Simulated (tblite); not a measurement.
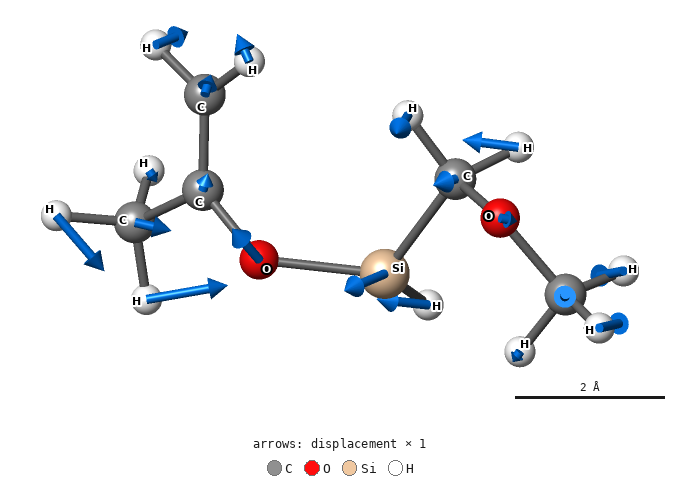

This is a relaxation of C5H11O2Si (charge −1). The starting structure is drawn; blue arrows show the displacements, at their true length. The two geometries are superimposed by the best rigid fit.

Style: ball-and-stick. Shown at a tilt.

All numbers below come from GFN2-xTB geometry optimisation, gas phase (tblite). 

Question: What did the optimiser do to the structure, and how much energy did it gain?

Answer: The largest move after the best rigid fit is that of an H atom, 1.12 Å. By element the largest moves are H 1.12 Å, Si 0.92 Å, O 0.74 Å, C 0.51 Å. Near-neighbour distances that change, for instance: C–Si 1.838 → 1.933 Å, H–Si 1.457 → 1.526 Å, C–O 1.374 → 1.320 Å, O–Si 1.702 → 1.739 Å. Among the angles between lasting bonds that change: C–Si–H 115.1° → 97.6°, O–Si–H 116.1° → 100.0°, O–Si–C 115.7° → 102.2°. Among other motions, groups turn about C–C by about 45°, C–O by about 35°. The energy falls by 25.3 kcal/mol in 171 geometry steps.

Time and hardware: the GFN2-xTB geometry optimisation behind this (19 atoms in its input) needed 1.4 s on one thread of AMD EPYC 7R43, with a peak memory of 0.18 GiB. The host was shared with other jobs.
